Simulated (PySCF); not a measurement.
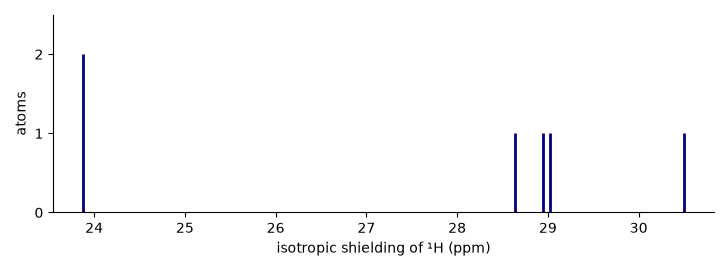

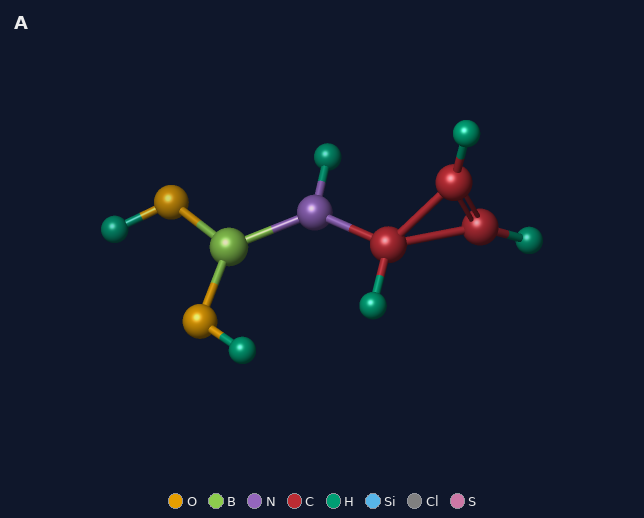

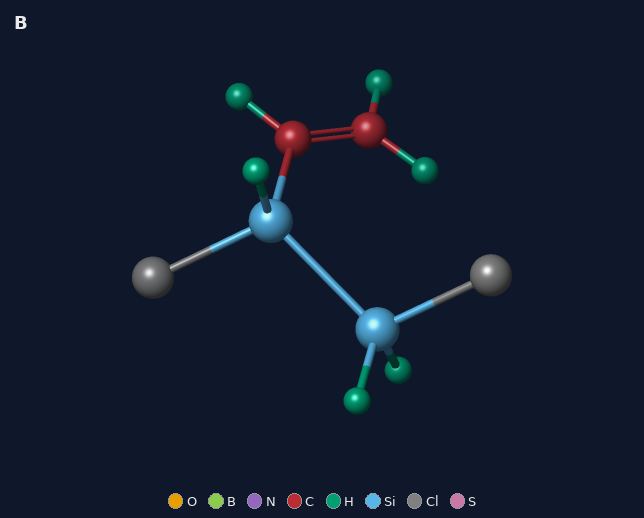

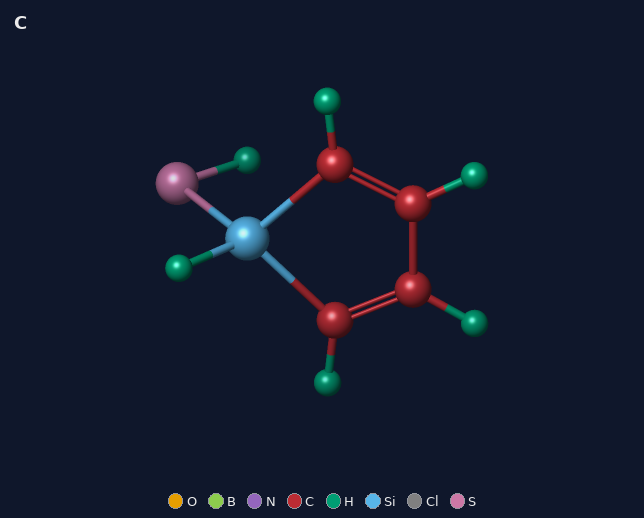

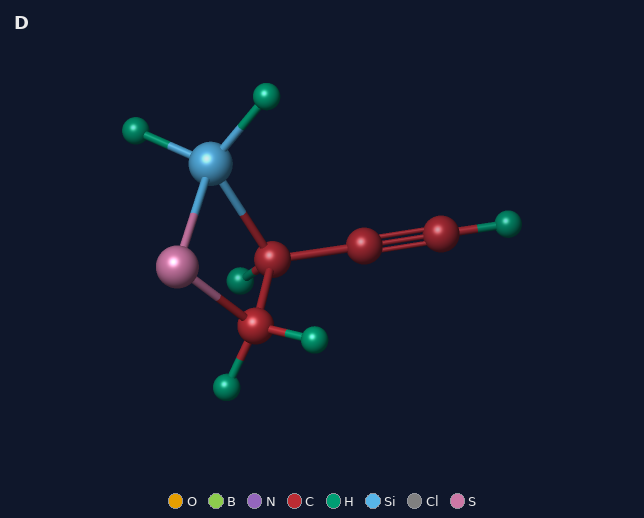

The sticks are computed shieldings of one of the molecules, for one fixed geometry (GFN2-xTB) with near-equal lines merged to their mean. Low shielding means a high chemical shift. Method: GIAO PBE0/pcSseg-1 NMR shielding, non-relativistic, gas phase (PySCF 2.14.0).

Which molecule gives this pattern?

Answer. A, `OB(O)NC1C=C1`. Its 6 H atoms give lines at 23.88 (2 atoms), 28.64, 28.95, 29.02, 30.49 ppm.

The geometry is semi-empirical. Around B, Si such bond lengths and angles can be off by a tenth of an ångström or more and by several degrees, and values that hang on the shape move with them.

Timing: 4 timed runs behind this (PBE0/pcSseg-1 NMR shielding; inputs of 12 to 13 atoms) took 35 to 40 s of wall time each, on one thread of Arm Neoverse N1. The hosts were shared, so the times are rough.
